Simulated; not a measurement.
# Molecular dynamics of AlNH5ClO (part 1 of 3)

System: AlNH5ClO.
Method: RKS r2SCAN/def2-SVP.

It belongs to a series of runs on one base structure; here: dynamics from the highest image of the converged band. Figures and captions count atoms from 1; the log counts them from 0 in places.

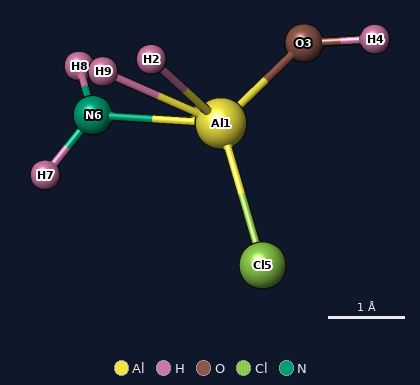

The input geometry (ball-and-stick view, seen at a tilt; atoms are numbered from 1 in the order of the input). Sticks mark near contacts.

## The input
```yaml
crystal:
  periodic: [false, false, false]
  atoms:
    - { symbol: Al, position_ang: [-0.063777, 0.347205, -0.025472] }
    - { symbol: H, position_ang: [-0.256807, -0.105389, 1.70575] }
    - { symbol: O, position_ang: [1.521624, 0.00901, -0.544471] }
    - { symbol: H, position_ang: [1.797616, -0.75306, -1.059112] }
    - { symbol: Cl, position_ang: [-1.78879, -0.331545, -1.044198] }
    - { symbol: "N", position_ang: [-0.194322, 2.029691, 0.790852] }
    - { symbol: H, position_ang: [-1.031268, 2.6103, 0.746471] }
    - { symbol: H, position_ang: [0.629678, 2.62314, 0.891945] }
    - { symbol: H, position_ang: [-0.263353, 0.900149, 1.671034] }
basis:
  gaussian: { orbitals: def2-SVP }
hamiltonian:
  xc: r2scan
md:
  timestep: 0.5
  n_steps: 200
  ensemble: nve
  temperature: 100.0
  initial_velocities: maxwell_boltzmann
  seed: 8216
```

Launch command:
```bash
dft run input.yaml --threads 2 --pin off --max-ram 3072MiB --backend cpu --events-out ev --progress --plain --runs-dir out
```

## Output
```
Engine: dft, x86_64-unknown-linux-gnu
Functional definition: r2SCAN
  parameter k0 = 0.174
  parameter k1 = 0.065
  parameter a1 = 4.9479
  exchange = r2scan_x(k0 = k0, k1 = k1, a1 = a1)
  correlation = r2scan_c
993 factors; their error is unknown
mean field evaluation 1: about -22718.3996 eV, gradient 7.6e1 eV
mean field evaluation 2: about -22679.4702 eV, gradient 1.5e2 eV
mean field evaluation 4: about -22729.0171 eV, gradient 1.1e1 eV
mean field evaluation 8: about -22729.2756 eV, gradient 1.6e-1 eV
mean field evaluation 16: about -22729.2262 eV, gradient 3.5e-5 eV
mean field -22729.22615013 eV, -835.2836545946 hartree, gradient 3.5e-5 eV, S^2 0.000000; 0 other end points of the search recorded, 0 dependent functions left out
the calculation of the forces begins
reference -22729.22616096 eV, -835.2836549924 hartree; 25, 25 occupied and 64, 64 virtual orbitals, 993 factors
md step     0: t =     0.00 fs  T =   100.0 K  F+E_penalty+E_count = -22729.22615013 eV  E_kin = 0.090482 eV  conserved = -22729.13566813 eV  (26 SCF iters)
these checks for a lower state are left out or cut short: starts, cluster_reference, orbital_swaps, neighbouring_geometries, increment
993 factors; their error is unknown
mean field -22729.22483221 eV, -835.2836061617 hartree, gradient 2.5e-5 eV, S^2 0.000000; 0 other end points of the search recorded, 0 dependent functions left out
the calculation of the forces begins
reference -22729.22484303 eV, -835.2836065595 hartree; 25, 25 occupied and 64, 64 virtual orbitals, 993 factors
md step     1: t =     0.50 fs  T =    98.6 K  F+E_penalty+E_count = -22729.22483221 eV  E_kin = 0.089188 eV  conserved = -22729.13564386 eV  (30 SCF iters)
[... from here on the SCF iterations and repeated set-up lines of each step are left out, up to the last step ...]
md step     2: t =     1.00 fs  T =    95.1 K  F+E_penalty+E_count = -22729.22165963 eV  E_kin = 0.086073 eV  conserved = -22729.13558640 eV  (31 SCF iters)
md step     3: t =     1.50 fs  T =    90.6 K  F+E_penalty+E_count = -22729.21752625 eV  E_kin = 0.082008 eV  conserved = -22729.13551858 eV  (31 SCF iters)
md step     4: t =     2.00 fs  T =    86.2 K  F+E_penalty+E_count = -22729.21349570 eV  E_kin = 0.078032 eV  conserved = -22729.13546340 eV  (31 SCF iters)
md step     5: t =     2.50 fs  T =    82.9 K  F+E_penalty+E_count = -22729.21043619 eV  E_kin = 0.074999 eV  conserved = -22729.13543724 eV  (31 SCF iters)
md step     6: t =     3.00 fs  T =    81.0 K  F+E_penalty+E_count = -22729.20876661 eV  E_kin = 0.073322 eV  conserved = -22729.13544413 eV  (31 SCF iters)
md step     7: t =     3.50 fs  T =    80.6 K  F+E_penalty+E_count = -22729.20838701 eV  E_kin = 0.072911 eV  conserved = -22729.13547639 eV  (30 SCF iters)
md step     8: t =     4.00 fs  T =    81.0 K  F+E_penalty+E_count = -22729.20879801 eV  E_kin = 0.073281 eV  conserved = -22729.13551743 eV  (31 SCF iters)
md step     9: t =     4.50 fs  T =    81.6 K  F+E_penalty+E_count = -22729.20936530 eV  E_kin = 0.073819 eV  conserved = -22729.13554664 eV  (31 SCF iters)
md step    10: t =     5.00 fs  T =    81.9 K  F+E_penalty+E_count = -22729.20964247 eV  E_kin = 0.074095 eV  conserved = -22729.13554701 eV  (30 SCF iters)
md step    11: t =     5.50 fs  T =    81.9 K  F+E_penalty+E_count = -22729.20963143 eV  E_kin = 0.074118 eV  conserved = -22729.13551321 eV  (31 SCF iters)
md step    12: t =     6.00 fs  T =    82.2 K  F+E_penalty+E_count = -22729.20985825 eV  E_kin = 0.074402 eV  conserved = -22729.13545601 eV  (30 SCF iters)
md step    13: t =     6.50 fs  T =    83.8 K  F+E_penalty+E_count = -22729.21119995 eV  E_kin = 0.075801 eV  conserved = -22729.13539912 eV  (30 SCF iters)
md step    14: t =     7.00 fs  T =    87.5 K  F+E_penalty+E_count = -22729.21451874 eV  E_kin = 0.079152 eV  conserved = -22729.13536699 eV  (30 SCF iters)
md step    15: t =     7.50 fs  T =    93.9 K  F+E_penalty+E_count = -22729.22029080 eV  E_kin = 0.084921 eV  conserved = -22729.13536985 eV  (30 SCF iters)
md step    16: t =     8.00 fs  T =   102.8 K  F+E_penalty+E_count = -22729.22845380 eV  E_kin = 0.093058 eV  conserved = -22729.13539622 eV  (30 SCF iters)
md step    17: t =     8.50 fs  T =   114.0 K  F+E_penalty+E_count = -22729.23858349 eV  E_kin = 0.103164 eV  conserved = -22729.13541904 eV  (29 SCF iters)
md step    18: t =     9.00 fs  T =   127.0 K  F+E_penalty+E_count = -22729.25030921 eV  E_kin = 0.114898 eV  conserved = -22729.13541114 eV  (29 SCF iters)
md step    19: t =     9.50 fs  T =   141.9 K  F+E_penalty+E_count = -22729.26373733 eV  E_kin = 0.128378 eV  conserved = -22729.13535902 eV  (30 SCF iters)
md step    20: t =    10.00 fs  T =   159.6 K  F+E_penalty+E_count = -22729.27966813 eV  E_kin = 0.144399 eV  conserved = -22729.13526904 eV  (31 SCF iters)
md step    21: t =    10.50 fs  T =   181.6 K  F+E_penalty+E_count = -22729.29951607 eV  E_kin = 0.164352 eV  conserved = -22729.13516360 eV  (30 SCF iters)
md step    22: t =    11.00 fs  T =   209.9 K  F+E_penalty+E_count = -22729.32498000 eV  E_kin = 0.189905 eV  conserved = -22729.13507531 eV  (30 SCF iters)
md step    23: t =    11.50 fs  T =   245.9 K  F+E_penalty+E_count = -22729.35755888 eV  E_kin = 0.222516 eV  conserved = -22729.13504310 eV  (30 SCF iters)
md step    24: t =    12.00 fs  T =   290.5 K  F+E_penalty+E_count = -22729.39798287 eV  E_kin = 0.262872 eV  conserved = -22729.13511087 eV  (31 SCF iters)
md step    25: t =    12.50 fs  T =   342.9 K  F+E_penalty+E_count = -22729.44558565 eV  E_kin = 0.310257 eV  conserved = -22729.13532815 eV  (30 SCF iters)
md step    26: t =    13.00 fs  T =   400.0 K  F+E_penalty+E_count = -22729.49764345 eV  E_kin = 0.361905 eV  conserved = -22729.13573803 eV  (30 SCF iters)
md step    27: t =    13.50 fs  T =   455.9 K  F+E_penalty+E_count = -22729.54886949 eV  E_kin = 0.412529 eV  conserved = -22729.13634061 eV  (30 SCF iters)
md step    28: t =    14.00 fs  T =   502.4 K  F+E_penalty+E_count = -22729.59161437 eV  E_kin = 0.454594 eV  conserved = -22729.13702039 eV  (30 SCF iters)
md step    29: t =    14.50 fs  T =   530.8 K  F+E_penalty+E_count = -22729.61778277 eV  E_kin = 0.480310 eV  conserved = -22729.13747235 eV  (30 SCF iters)
md step    30: t =    15.00 fs  T =   537.2 K  F+E_penalty+E_count = -22729.62333563 eV  E_kin = 0.486075 eV  conserved = -22729.13726043 eV  (30 SCF iters)
md step    31: t =    15.50 fs  T =   528.3 K  F+E_penalty+E_count = -22729.61418520 eV  E_kin = 0.478005 eV  conserved = -22729.13618013 eV  (29 SCF iters)
md step    32: t =    16.00 fs  T =   523.2 K  F+E_penalty+E_count = -22729.60816211 eV  E_kin = 0.473393 eV  conserved = -22729.13476936 eV  (29 SCF iters)
md step    33: t =    16.50 fs  T =   544.1 K  F+E_penalty+E_count = -22729.62649920 eV  E_kin = 0.492308 eV  conserved = -22729.13419114 eV  (30 SCF iters)
md step    34: t =    17.00 fs  T =   599.4 K  F+E_penalty+E_count = -22729.67744102 eV  E_kin = 0.542335 eV  conserved = -22729.13510552 eV  (30 SCF iters)
md step    35: t =    17.50 fs  T =   674.8 K  F+E_penalty+E_count = -22729.74739308 eV  E_kin = 0.610532 eV  conserved = -22729.13686098 eV  (30 SCF iters)
md step    36: t =    18.00 fs  T =   742.7 K  F+E_penalty+E_count = -22729.81018219 eV  E_kin = 0.671965 eV  conserved = -22729.13821724 eV  (29 SCF iters)
md step    37: t =    18.50 fs  T =   780.6 K  F+E_penalty+E_count = -22729.84478971 eV  E_kin = 0.706261 eV  conserved = -22729.13852913 eV  (27 SCF iters)
md step    38: t =    19.00 fs  T =   781.8 K  F+E_penalty+E_count = -22729.84537484 eV  E_kin = 0.707423 eV  conserved = -22729.13795222 eV  (29 SCF iters)
md step    39: t =    19.50 fs  T =   754.6 K  F+E_penalty+E_count = -22729.81976283 eV  E_kin = 0.682793 eV  conserved = -22729.13697022 eV  (30 SCF iters)
md step    40: t =    20.00 fs  T =   714.7 K  F+E_penalty+E_count = -22729.78261328 eV  E_kin = 0.646634 eV  conserved = -22729.13597889 eV  (29 SCF iters)
md step    41: t =    20.50 fs  T =   678.7 K  F+E_penalty+E_count = -22729.74927471 eV  E_kin = 0.614077 eV  conserved = -22729.13519813 eV  (30 SCF iters)
md step    42: t =    21.00 fs  T =   660.3 K  F+E_penalty+E_count = -22729.73214176 eV  E_kin = 0.597427 eV  conserved = -22729.13471438 eV  (29 SCF iters)
md step    43: t =    21.50 fs  T =   668.1 K  F+E_penalty+E_count = -22729.73902537 eV  E_kin = 0.604469 eV  conserved = -22729.13455599 eV  (30 SCF iters)
md step    44: t =    22.00 fs  T =   704.9 K  F+E_penalty+E_count = -22729.77251463 eV  E_kin = 0.637773 eV  conserved = -22729.13474166 eV  (28 SCF iters)
md step    45: t =    22.50 fs  T =   767.4 K  F+E_penalty+E_count = -22729.82964308 eV  E_kin = 0.694356 eV  conserved = -22729.13528674 eV  (29 SCF iters)
md step    46: t =    23.00 fs  T =   846.1 K  F+E_penalty+E_count = -22729.90171948 eV  E_kin = 0.765531 eV  conserved = -22729.13618862 eV  (29 SCF iters)
md step    47: t =    23.50 fs  T =   925.3 K  F+E_penalty+E_count = -22729.97463167 eV  E_kin = 0.837272 eV  conserved = -22729.13735971 eV  (29 SCF iters)
md step    48: t =    24.00 fs  T =   985.9 K  F+E_penalty+E_count = -22730.03060365 eV  E_kin = 0.892077 eV  conserved = -22729.13852619 eV  (30 SCF iters)
md step    49: t =    24.50 fs  T =  1009.8 K  F+E_penalty+E_count = -22730.05286785 eV  E_kin = 0.913725 eV  conserved = -22729.13914327 eV  (30 SCF iters)
md step    50: t =    25.00 fs  T =   989.8 K  F+E_penalty+E_count = -22730.03411947 eV  E_kin = 0.895572 eV  conserved = -22729.13854759 eV  (30 SCF iters)
md step    51: t =    25.50 fs  T =   938.6 K  F+E_penalty+E_count = -22729.98585104 eV  E_kin = 0.849268 eV  conserved = -22729.13658352 eV  (30 SCF iters)
md step    52: t =    26.00 fs  T =   889.5 K  F+E_penalty+E_count = -22729.93917892 eV  E_kin = 0.804837 eV  conserved = -22729.13434210 eV  (29 SCF iters)
md step    53: t =    26.50 fs  T =   877.7 K  F+E_penalty+E_count = -22729.92783933 eV  E_kin = 0.794185 eV  conserved = -22729.13365425 eV  (30 SCF iters)
md step    54: t =    27.00 fs  T =   913.8 K  F+E_penalty+E_count = -22729.96197863 eV  E_kin = 0.826839 eV  conserved = -22729.13513958 eV  (29 SCF iters)
md step    55: t =    27.50 fs  T =   974.9 K  F+E_penalty+E_count = -22730.01951514 eV  E_kin = 0.882087 eV  conserved = -22729.13742773 eV  (29 SCF iters)
md step    56: t =    28.00 fs  T =  1024.0 K  F+E_penalty+E_count = -22730.06534929 eV  E_kin = 0.926532 eV  conserved = -22729.13881735 eV  (27 SCF iters)
md step    57: t =    28.50 fs  T =  1036.2 K  F+E_penalty+E_count = -22730.07636114 eV  E_kin = 0.937566 eV  conserved = -22729.13879558 eV  (29 SCF iters)
md step    58: t =    29.00 fs  T =  1008.6 K  F+E_penalty+E_count = -22730.05042509 eV  E_kin = 0.912582 eV  conserved = -22729.13784306 eV  (29 SCF iters)
md step    59: t =    29.50 fs  T =   954.7 K  F+E_penalty+E_count = -22730.00045071 eV  E_kin = 0.863830 eV  conserved = -22729.13662066 eV  (30 SCF iters)
md step    60: t =    30.00 fs  T =   894.2 K  F+E_penalty+E_count = -22729.94463080 eV  E_kin = 0.809080 eV  conserved = -22729.13555120 eV  (30 SCF iters)
md step    61: t =    30.50 fs  T =   845.2 K  F+E_penalty+E_count = -22729.89957773 eV  E_kin = 0.764765 eV  conserved = -22729.13481284 eV  (29 SCF iters)
md step    62: t =    31.00 fs  T =   820.7 K  F+E_penalty+E_count = -22729.87707961 eV  E_kin = 0.742628 eV  conserved = -22729.13445185 eV  (30 SCF iters)
md step    63: t =    31.50 fs  T =   827.3 K  F+E_penalty+E_count = -22729.88300240 eV  E_kin = 0.748524 eV  conserved = -22729.13447794 eV  (30 SCF iters)
md step    64: t =    32.00 fs  T =   864.3 K  F+E_penalty+E_count = -22729.91696076 eV  E_kin = 0.782056 eV  conserved = -22729.13490439 eV  (30 SCF iters)
md step    65: t =    32.50 fs  T =   924.4 K  F+E_penalty+E_count = -22729.97214004 eV  E_kin = 0.836403 eV  conserved = -22729.13573722 eV  (29 SCF iters)
md step    66: t =    33.00 fs  T =   993.0 K  F+E_penalty+E_count = -22730.03543916 eV  E_kin = 0.898527 eV  conserved = -22729.13691210 eV  (29 SCF iters)
md step    67: t =    33.50 fs  T =  1050.7 K  F+E_penalty+E_count = -22730.08890101 eV  E_kin = 0.950723 eV  conserved = -22729.13817827 eV  (30 SCF iters)
md step    68: t =    34.00 fs  T =  1077.7 K  F+E_penalty+E_count = -22730.11407766 eV  E_kin = 0.975082 eV  conserved = -22729.13899614 eV  (30 SCF iters)
md step    69: t =    34.50 fs  T =  1063.0 K  F+E_penalty+E_count = -22730.10050194 eV  E_kin = 0.961848 eV  conserved = -22729.13865352 eV  (29 SCF iters)
md step    70: t =    35.00 fs  T =  1015.6 K  F+E_penalty+E_count = -22730.05581399 eV  E_kin = 0.918926 eV  conserved = -22729.13688815 eV  (30 SCF iters)
md step    71: t =    35.50 fs  T =   965.4 K  F+E_penalty+E_count = -22730.00819214 eV  E_kin = 0.873509 eV  conserved = -22729.13468299 eV  (30 SCF iters)
md step    72: t =    36.00 fs  T =   947.1 K  F+E_penalty+E_count = -22729.99082523 eV  E_kin = 0.856948 eV  conserved = -22729.13387752 eV  (30 SCF iters)
md step    73: t =    36.50 fs  T =   973.0 K  F+E_penalty+E_count = -22730.01557163 eV  E_kin = 0.880371 eV  conserved = -22729.13520082 eV  (29 SCF iters)
md step    74: t =    37.00 fs  T =  1022.8 K  F+E_penalty+E_count = -22730.06282094 eV  E_kin = 0.925464 eV  conserved = -22729.13735673 eV  (29 SCF iters)
md step    75: t =    37.50 fs  T =  1062.0 K  F+E_penalty+E_count = -22730.09958526 eV  E_kin = 0.960931 eV  conserved = -22729.13865385 eV  (28 SCF iters)
md step    76: t =    38.00 fs  T =  1067.2 K  F+E_penalty+E_count = -22730.10422817 eV  E_kin = 0.965638 eV  conserved = -22729.13859026 eV  (30 SCF iters)
md step    77: t =    38.50 fs  T =  1036.2 K  F+E_penalty+E_count = -22730.07527378 eV  E_kin = 0.937608 eV  conserved = -22729.13766587 eV  (30 SCF iters)
md step    78: t =    39.00 fs  T =   982.1 K  F+E_penalty+E_count = -22730.02517577 eV  E_kin = 0.888641 eV  conserved = -22729.13653490 eV  (30 SCF iters)
md step    79: t =    39.50 fs  T =   922.9 K  F+E_penalty+E_count = -22729.97066736 eV  E_kin = 0.835083 eV  conserved = -22729.13558423 eV  (29 SCF iters)
md step    80: t =    40.00 fs  T =   874.8 K  F+E_penalty+E_count = -22729.92644690 eV  E_kin = 0.791498 eV  conserved = -22729.13494841 eV  (29 SCF iters)
md step    81: t =    40.50 fs  T =   848.7 K  F+E_penalty+E_count = -22729.90259771 eV  E_kin = 0.767949 eV  conserved = -22729.13464842 eV  (29 SCF iters)
md step    82: t =    41.00 fs  T =   850.1 K  F+E_penalty+E_count = -22729.90391241 eV  E_kin = 0.769221 eV  conserved = -22729.13469108 eV  (31 SCF iters)
md step    83: t =    41.50 fs  T =   878.1 K  F+E_penalty+E_count = -22729.92964449 eV  E_kin = 0.794543 eV  conserved = -22729.13510102 eV  (31 SCF iters)
md step    84: t =    42.00 fs  T =   925.4 K  F+E_penalty+E_count = -22729.97319129 eV  E_kin = 0.837297 eV  conserved = -22729.13589438 eV  (30 SCF iters)
md step    85: t =    42.50 fs  T =   978.2 K  F+E_penalty+E_count = -22730.02209851 eV  E_kin = 0.885094 eV  conserved = -22729.13700478 eV  (29 SCF iters)
md step    86: t =    43.00 fs  T =  1018.3 K  F+E_penalty+E_count = -22730.05953382 eV  E_kin = 0.921371 eV  conserved = -22729.13816329 eV  (30 SCF iters)
md step    87: t =    43.50 fs  T =  1027.9 K  F+E_penalty+E_count = -22730.06890122 eV  E_kin = 0.930083 eV  conserved = -22729.13881775 eV  (29 SCF iters)
md step    88: t =    44.00 fs  T =   999.2 K  F+E_penalty+E_count = -22730.04241540 eV  E_kin = 0.904112 eV  conserved = -22729.13830325 eV  (31 SCF iters)
md step    89: t =    44.50 fs  T =   943.8 K  F+E_penalty+E_count = -22729.99042573 eV  E_kin = 0.853934 eV  conserved = -22729.13649164 eV  (30 SCF iters)
md step    90: t =    45.00 fs  T =   892.3 K  F+E_penalty+E_count = -22729.94187770 eV  E_kin = 0.807411 eV  conserved = -22729.13446681 eV  (30 SCF iters)
md step    91: t =    45.50 fs  T =   877.0 K  F+E_penalty+E_count = -22729.92746577 eV  E_kin = 0.793538 eV  conserved = -22729.13392794 eV  (30 SCF iters)
md step    92: t =    46.00 fs  T =   906.2 K  F+E_penalty+E_count = -22729.95527259 eV  E_kin = 0.819944 eV  conserved = -22729.13532863 eV  (30 SCF iters)
md step    93: t =    46.50 fs  T =   958.2 K  F+E_penalty+E_count = -22730.00437040 eV  E_kin = 0.867037 eV  conserved = -22729.13733371 eV  (29 SCF iters)
md step    94: t =    47.00 fs  T =  1000.3 K  F+E_penalty+E_count = -22730.04358115 eV  E_kin = 0.905112 eV  conserved = -22729.13846905 eV  (28 SCF iters)
md step    95: t =    47.50 fs  T =  1011.2 K  F+E_penalty+E_count = -22730.05334874 eV  E_kin = 0.914944 eV  conserved = -22729.13840496 eV  (30 SCF iters)
md step    96: t =    48.00 fs  T =   988.5 K  F+E_penalty+E_count = -22730.03205135 eV  E_kin = 0.894411 eV  conserved = -22729.13764032 eV  (30 SCF iters)
md step    97: t =    48.50 fs  T =   942.7 K  F+E_penalty+E_count = -22729.98966132 eV  E_kin = 0.852934 eV  conserved = -22729.13672764 eV  (30 SCF iters)
md step    98: t =    49.00 fs  T =   888.1 K  F+E_penalty+E_count = -22729.93952120 eV  E_kin = 0.803568 eV  conserved = -22729.13595280 eV  (30 SCF iters)
md step    99: t =    49.50 fs  T =   837.9 K  F+E_penalty+E_count = -22729.89355661 eV  E_kin = 0.758161 eV  conserved = -22729.13539511 eV  (31 SCF iters)
md step   100: t =    50.00 fs  T =   801.8 K  F+E_penalty+E_count = -22729.86057881 eV  E_kin = 0.725509 eV  conserved = -22729.13507029 eV  (30 SCF iters)
md step   101: t =    50.50 fs  T =   785.5 K  F+E_penalty+E_count = -22729.84573828 eV  E_kin = 0.710727 eV  conserved = -22729.13501093 eV  (31 SCF iters)
md step   102: t =    51.00 fs  T =   789.8 K  F+E_penalty+E_count = -22729.84991500 eV  E_kin = 0.714641 eV  conserved = -22729.13527351 eV  (31 SCF iters)
md step   103: t =    51.50 fs  T =   810.1 K  F+E_penalty+E_count = -22729.86890987 eV  E_kin = 0.733013 eV  conserved = -22729.13589688 eV  (31 SCF iters)
md step   104: t =    52.00 fs  T =   835.8 K  F+E_penalty+E_count = -22729.89307274 eV  E_kin = 0.756249 eV  conserved = -22729.13682396 eV  (30 SCF iters)
md step   105: t =    52.50 fs  T =   851.8 K  F+E_penalty+E_count = -22729.90855389 eV  E_kin = 0.770753 eV  conserved = -22729.13780104 eV  (31 SCF iters)
md step   106: t =    53.00 fs  T =   843.5 K  F+E_penalty+E_count = -22729.90158226 eV  E_kin = 0.763252 eV  conserved = -22729.13833006 eV  (30 SCF iters)
md step   107: t =    53.50 fs  T =   804.9 K  F+E_penalty+E_count = -22729.86612553 eV  E_kin = 0.728270 eV  conserved = -22729.13785516 eV  (30 SCF iters)
md step   108: t =    54.00 fs  T =   746.3 K  F+E_penalty+E_count = -22729.81161374 eV  E_kin = 0.675285 eV  conserved = -22729.13632923 eV  (30 SCF iters)
```

The r2SCAN/def2-SVP dynamics run behind this (9 atoms in its input) took 4.4 min of wall time on 2 threads of Intel Xeon 6975P-C (Granite Rapids), with a peak memory of 0.17 GiB. The host was shared, so the time is rough. The program was a development build.
